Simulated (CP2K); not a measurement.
# One shape, several levels: SnI4 (stannic iodide)

Wanted: a comparison of 3 runs (AM1, MNDO, PM6) of SnI4 (stannic iodide). 

Program for the calculation: CP2K 2026.2.

3 further runs of the same task are left out: 2 that didn't finish, 1 set aside as unsound or not needed.

### 1 Starting point

SnI4 has 5 atoms, charge 0, and is taken as a singlet. As SMILES, `[I][Sn]([I])([I])[I]`. Geometry: a GFN2-xTB relaxation, a rough one for these elements and not checked as a minimum.

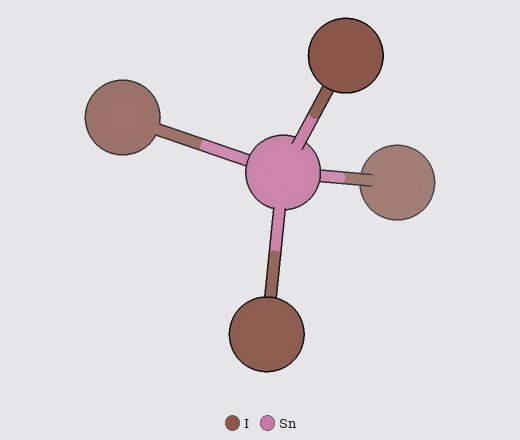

Viewed from a chosen angle; iodine brown, tin pink.

### 2 Energy and forces at AM1 (run 1)

job.inp

```
&GLOBAL
  PROJECT job
  RUN_TYPE ENERGY_FORCE
  PRINT_LEVEL MEDIUM
&END GLOBAL

&FORCE_EVAL
  METHOD Quickstep
  &DFT
    &QS
      METHOD AM1
      EPS_DEFAULT 1.0E-10
      &SE
        &COULOMB
          CUTOFF [angstrom] 50
          RC_RANGE [angstrom] 0
        &END COULOMB
        &EXCHANGE
          CUTOFF [angstrom] 50
          RC_RANGE [angstrom] 0
        &END EXCHANGE
      &END SE
    &END QS
    &POISSON
      PERIODIC NONE
      POISSON_SOLVER ANALYTIC
    &END POISSON
    ! SCF settings
    &SCF
      SCF_GUESS CORE
      EPS_SCF 1.0E-07
      MAX_SCF 25
      &OT
        MINIMIZER DIIS
        PRECONDITIONER FULL_ALL
      &END OT
      &OUTER_SCF
        EPS_SCF 1.0E-07
        MAX_SCF 3
      &END OUTER_SCF
    &END SCF
    ! extra output
    &PRINT
      &MOMENTS
        PERIODIC F
        REFERENCE COM
        MAX_MOMENT 1
      &END MOMENTS
      &MO_CUBES
        NLUMO 1
        NHOMO -1
        WRITE_CUBE F
      &END MO_CUBES
      &HIRSHFELD OFF
      &END HIRSHFELD
    &END PRINT
  &END DFT
  &SUBSYS
    &CELL
      ABC 13.9 14 14.3
      PERIODIC NONE
    &END CELL
    &COORD
      I     -1.297500     0.020040     2.415520
      Sn     0.000550    -0.000190    -0.000130
      I      2.327300    -1.431240     0.224050
      I     -1.608470    -1.161210    -1.891690
      I      0.578110     2.572600    -0.747750
    &END COORD
    &TOPOLOGY
      &CENTER_COORDINATES
      &END CENTER_COORDINATES
    &END TOPOLOGY
  &END SUBSYS
  ! extra output
  &PRINT
    &FORCES ON
    &END FORCES
  &END PRINT
&END FORCE_EVAL
```

Started as:

```
$ OMP_NUM_THREADS=1 cp2k.psmp -i job.inp -o job.out
```

Log:

```text
CP2K| version string:                                       CP2K version 2026.2
[...]
 GLOBAL| Method name                                                        CP2K
[...]
 GLOBAL| Run type                                                   ENERGY_FORCE
[...]
                             - Atoms:                                          5
[...]
                             - Spherical basis functions:                     20
[...]
 Number of electrons:                                                         32
[...]
     1 OT DIIS     0.15E+00    0.0     0.12966227       -53.1621772998 -5.32E+01
[...]
    24 OT DIIS     0.15E+00    0.0     0.00000006       -54.1889899551 -2.96E-12
  *** SCF run converged in    24 steps ***
  Core-core repulsion energy [eV]:                           1467.63330362337206
  Core Hamiltonian energy [eV]:                             -2468.03244373629195
  Two-electron integral energy [eV]:                         -948.31653270993218
  Electronic energy [eV]:                                   -2942.19071009125810
  Total energy [eV]:                                        -1474.55740646788627
  Atomic reference energy [eV]:                              1475.70287071885286
  Heat of formation [kcal/mol]:                                26.41503524200732
[...]
 SE_DIPOLE| Moment [Debye]         -0.00359450       0.00117654       0.00092247
 SE_DIPOLE| Derivative [a.u.]       0.00000000       0.00000000       0.00000000
 *** WARNING in qs_scf_post_se.F:140 :: Printing of MO cube files not ***
 *** implemented for Semi-Empirical method.                           ***
 ENERGY| Total FORCE_EVAL ( QS ) energy [hartree]            -54.188989955121698
[...]
```

Run time: 0.7 s. Hardware: 1 thread of Arm Neoverse N1, shared host; peak memory 0.14 GiB.

### 3 Energy and gradient at MNDO (run 2)

qs.inp

```
&FORCE_EVAL
   METHOD QS
   &DFT
      &QS
         METHOD MNDO
         EPS_DEFAULT 1.0E-08
         &SE
            &COULOMB
               CUTOFF [angstrom] 50
               RC_RANGE [angstrom] 0
            &END COULOMB
            &EXCHANGE
               CUTOFF [angstrom] 50
               RC_RANGE [angstrom] 0
            &END EXCHANGE
         &END SE
      &END QS
      &POISSON
         PERIODIC NONE
         POISSON_SOLVER ANALYTIC
      &END POISSON
      &SCF
         SCF_GUESS ATOMIC
         EPS_SCF 1.0E-07
         MAX_SCF 100
         ADDED_MOS 4
         EPS_DIIS 1
         &DIAGONALIZATION
            ALGORITHM STANDARD
         &END DIAGONALIZATION
         &MIXING
            METHOD DIRECT_P_MIXING
            ALPHA 0.4
         &END MIXING
      &END SCF
      &PRINT
         &MOMENTS
            PERIODIC F
            REFERENCE COM
            MAX_MOMENT 1
         &END MOMENTS
         &MO ON
            ENERGIES T
            OCCUPATION_NUMBERS T
            NDIGITS 6
            &EACH
               QS_SCF 0
            &END EACH
            ADD_LAST NUMERIC
         &END MO
         &HIRSHFELD OFF
         &END HIRSHFELD
      &END PRINT
   &END DFT
   &SUBSYS
      &CELL
         ABC 13.9 14 14.3
         PERIODIC NONE
      &END CELL
      &COORD
         SCALED T
         I    0.38079748   0.46066857   0.65060175
         Sn   0.47418237   0.45922357   0.48167517
         I    0.64157446   0.35700571   0.49735210
         I    0.35842554   0.37629357   0.34939825
         I    0.51573345   0.64299429   0.42939406
      &END COORD
   &END SUBSYS
   &PRINT
      &FORCES ON
      &END FORCES
   &END PRINT
&END FORCE_EVAL

&GLOBAL
   PROJECT qs
   RUN_TYPE ENERGY_FORCE
   PRINT_LEVEL LOW
&END GLOBAL
```

Started as:

```
$ OMP_NUM_THREADS=1 cp2k.psmp qs.inp > qs.out
```

Log:

```text
CP2K| version string:                                       CP2K version 2026.2
[...]
 GLOBAL| Method name                                                        CP2K
[...]
 GLOBAL| Run type                                                   ENERGY_FORCE
[...]
                             - Atoms:                                          5
[...]
                             - Spherical basis functions:                     20
[...]
 Number of electrons:                                                         32
[...]
     1 P_Mix/Diag. 0.40E+00    0.0     0.71638877       -51.6074354943 -5.16E+01
[...]
    28 DIIS/Diag.  0.51E-07    0.0     0.00000009       -53.6709108881 -6.39E-14
  *** SCF run converged in    28 steps ***
  Core-core repulsion energy [eV]:                           1467.98697890678409
  Core Hamiltonian energy [eV]:                             -2442.62707440764007
  Two-electron integral energy [eV]:                         -971.63932521347988
  Electronic energy [eV]:                                   -2928.44673701438023
  Total energy [eV]:                                        -1460.45975810759592
  Atomic reference energy [eV]:                              1462.27479011885339
  Heat of formation [kcal/mol]:                                41.85563582824847
[...]
 SE_DIPOLE| Moment [Debye]         -0.00223373       0.00137414      -0.00024373
 SE_DIPOLE| Derivative [a.u.]       0.00000000       0.00000000       0.00000000
 ENERGY| Total FORCE_EVAL ( QS ) energy [hartree]            -53.670910888117660
[...]
```

It took 0.44 s on 1 thread of Arm Neoverse N1, shared host; peak memory 0.14 GiB.

### 4 Energy and forces at PM6 (run 3)

job.inp

```
&GLOBAL
    PROJECT_NAME job
    RUN_TYPE ENERGY_FORCE
    PRINT_LEVEL MEDIUM
&END GLOBAL
&FORCE_EVAL
    METHOD QS
    &DFT
        CHARGE 0
        MULTIPLICITY 1
        &QS
            METHOD PM6
            EPS_DEFAULT 1.0E-10
            &SE
                &COULOMB
                    CUTOFF [angstrom] 50
                    RC_RANGE [angstrom] 0
                &END COULOMB
                &EXCHANGE
                    CUTOFF [angstrom] 50
                    RC_RANGE [angstrom] 0
                &END EXCHANGE
            &END SE
        &END QS
        &POISSON
            PERIODIC NONE
            POISSON_SOLVER ANALYTIC
        &END POISSON
        # self-consistent field
        &SCF
            SCF_GUESS ATOMIC
            EPS_SCF 1.0E-06
            MAX_SCF 150
            MAX_DIIS 8
            &DIAGONALIZATION
                ALGORITHM STANDARD
            &END DIAGONALIZATION
            &MIXING
                METHOD DIRECT_P_MIXING
                ALPHA 0.4
            &END MIXING
        &END SCF
        &PRINT
            &MOMENTS
                PERIODIC F
                REFERENCE COM
                MAX_MOMENT 1
            &END MOMENTS
            &MO ON
                ENERGIES T
                OCCUPATION_NUMBERS T
                NDIGITS 6
                &EACH
                    QS_SCF 0
                &END EACH
                ADD_LAST NUMERIC
            &END MO
            &HIRSHFELD OFF
            &END HIRSHFELD
        &END PRINT
    &END DFT
    &SUBSYS
        # box in angstrom
        &CELL
            ABC [angstrom] 13.9 14 14.3
            PERIODIC NONE
        &END CELL
        &COORD
            I     -1.297500     0.020040     2.415520
            Sn     0.000550    -0.000190    -0.000130
            I      2.327300    -1.431240     0.224050
            I     -1.608470    -1.161210    -1.891690
            I      0.578110     2.572600    -0.747750
        &END COORD
        &TOPOLOGY
            &CENTER_COORDINATES
            &END CENTER_COORDINATES
        &END TOPOLOGY
    &END SUBSYS
    # extra output
    &PRINT
        &FORCES ON
        &END FORCES
    &END PRINT
&END FORCE_EVAL
```

Started as:

```
$ OMP_NUM_THREADS=1 cp2k.psmp -i job.inp > job.out 2>&1
```

Log:

```text
CP2K| version string:                                       CP2K version 2026.2
[...]
 GLOBAL| Method name                                                        CP2K
[...]
 GLOBAL| Run type                                                   ENERGY_FORCE
[...]
                             - Atoms:                                          5
[...]
                             - Spherical basis functions:                     40
[...]
 Number of electrons:                                                         32
[...]
     1 P_Mix/Diag. 0.40E+00    0.0     0.72011122       -37.5542958976 -3.76E+01
[...]
    16 DIIS/Diag.  0.39E-08    0.0     3.5063E-09       -39.4484192481 -8.17E-13
  *** SCF run converged in    16 steps ***
  Core-core repulsion energy [eV]:                           1358.95837811309616
  Core Hamiltonian energy [eV]:                             -1764.56129501490523
  Two-electron integral energy [eV]:                        -1335.68632358609807
  Electronic energy [eV]:                                   -2432.40445680795438
  Total energy [eV]:                                        -1073.44607869485799
  Atomic reference energy [eV]:                              1071.41132861885308
  Heat of formation [kcal/mol]:                               -46.92245517132910
[...]
 SE_DIPOLE| Moment [Debye]         -0.00763812       0.00070087       0.00424741
 SE_DIPOLE| Derivative [a.u.]       0.00000000       0.00000000       0.00000000
 ENERGY| Total FORCE_EVAL ( QS ) energy [hartree]            -39.448419248116359
[...]
```

It took 0.44 s on 1 thread of Arm Neoverse N1, shared host; peak memory 0.14 GiB.

### 5 All runs side by side

| run | level | iteration cap | starting guess | energy (Eh) | dipole moment (D) | heat of formation (kcal/mol) | largest force (eV/Å) | wall time |
| --- | --- | --- | --- | --- | --- | --- | --- | --- |
| 1 | AM1 | 25 | core | -54.188990 | 0.00 | 26.4 | 1.518 | 0.7 s |
| 2 | MNDO | 100 | atomic | -53.670911 | 0.00 | 41.9 | 2.027 | 0.44 s |
| 3 | PM6 | 150 | atomic | -39.448419 | 0.01 | -46.9 | 0.725 | 0.44 s |

### 6 Outcome

| quantity | value |
| --- | --- |
| run 3: total energy | -39.44842 Eh |
| run 3: dipole moment | 0.01 D |
| run 3: HOMO energy | -10.42 eV |
| run 3: heat of formation at this unrelaxed shape | -46.9 kcal/mol |
| run 3: largest force on an atom | 0.725 eV/Å |

**Reading.** Force-field and semi-empirical energies have zeros of their own, so their totals don't compare. All runs together took 1.6 s, the longest 0.7 s.
